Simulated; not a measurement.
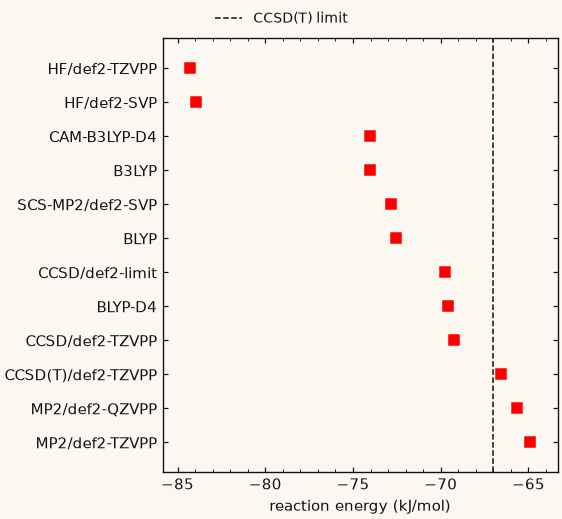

Electronic reaction energy of CH₈BNSi (BN(C)[SiH3]) + SiNH₄OCl (N[SiH](O)Cl) → Si₂NH₆OCl (N[SiH](Cl)O[SiH3]) + CH₆BN (BNC) (SMILES in brackets) at several levels (functionals in def2-TZVPP unless a basis is named), isolated molecules at PBE0-D4 triple-zeta geometries, minima by their frequencies, no zero-point or thermal terms. The line is frozen-core CCSD(T) at the basis limit (MP2 extrapolated from triple and quadruple zeta, plus CCSD(T) less MP2 in a smaller set). No dispersion term is added to B3LYP and BLYP. The distance of HF/def2-SVP, SCS-MP2/def2-SVP, CCSD/def2-TZVPP, CCSD(T)/def2-TZVPP, MP2/def2-QZVPP and MP2/def2-TZVPP to the limit includes basis error.

What range do the values span, the line included?

From −84.3 kJ/mol (HF/def2-TZVPP) to −64.9 kJ/mol (MP2/def2-TZVPP).

Give the values.

| level | kJ/mol | less CCSD(T) limit |
| --- | --- | --- |
| HF/def2-TZVPP | −84.3 | −17.3 |
| HF/def2-SVP | −84.0 | −16.9 |
| CAM-B3LYP-D4 | −74.1 | −7.0 |
| B3LYP | −74.0 | −7.0 |
| SCS-MP2/def2-SVP | −72.9 | −5.8 |
| BLYP | −72.6 | −5.5 |
| CCSD/def2-limit | −69.7 | −2.7 |
| BLYP-D4 | −69.6 | −2.5 |
| CCSD/def2-TZVPP | −69.3 | −2.2 |
| CCSD(T)/def2-TZVPP | −66.6 | 0.5 |
| MP2/def2-QZVPP | −65.6 | 1.4 |
| MP2/def2-TZVPP | −64.9 | 2.1 |
| CCSD(T) limit | −67.0 | 0.0 |

Known limits of this run: one conformer of each flexible molecule.
